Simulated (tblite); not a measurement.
# C10H18: the cost of one run

Programs: PySCF 2.14.0 with density-fitted response routines of our own, and tblite 0.8.0. All values are computed, except where a source is named. Atoms count from 0 throughout.

### 1 The molecule as given

28 atoms, charge 0, multiplicity 1; geometry from: MMFF94s geometry. This is the first candidate.

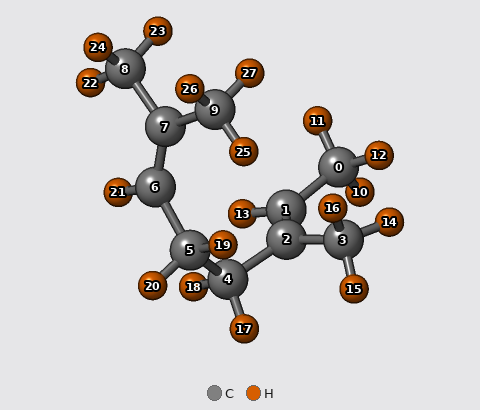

The starting geometry (carbon grey, hydrogen orange), atoms numbered.

### 2 GFN2-xTB relaxation, isomer A, conformer 1

What the job is given:

```
{"job": {"xc": "GFN2-xTB", "basis": "xTB", "kind": "relax"}, "charge": 0, "multiplicity": 1}
C     -2.863500    -1.507500     0.648200
C     -2.157500    -0.648300    -0.357100
C     -1.610600     0.568200    -0.159300
C     -1.709900     1.365900     1.108700
C     -0.898300     1.269700    -1.295500
C      0.611200     1.437300    -1.093100
C      1.359600     0.130600    -1.120900
C      2.088200    -0.440000    -0.130300
C      2.759500    -1.778100    -0.356400
C      2.289400     0.124000     1.244700
H     -3.926900    -1.604000     0.362000
H     -2.432200    -2.508800     0.660600
H     -2.829600    -1.119200     1.679900
H     -2.039800    -1.122500    -1.327700
H     -2.446900     0.965300     1.821000
H     -2.015800     2.390700     0.919400
H     -0.737500     1.384600     1.624500
H     -1.347000     2.258700    -1.438200
H     -1.070600     0.745800    -2.244000
H      0.811400     2.011500    -0.172600
H      1.007000     2.058400    -1.906300
H      1.281200    -0.395600    -2.067900
H      2.585500    -2.159300    -1.352100
H      2.371100    -2.521400     0.355900
H      3.838200    -1.675000    -0.218700
H      1.798900     1.088800     1.401500
H      3.365200     0.269100     1.428400
H      1.898700    -0.561600     1.999600
```

Command:

```bash
OMP_NUM_THREADS=1 python ens_run.py task.json out
```

The driver reads the study from task.json and runs its stages one after another.

**Question.** How long does this first job take on 1 thread of Arm Neoverse V1, shared host?

About 2.4 s.
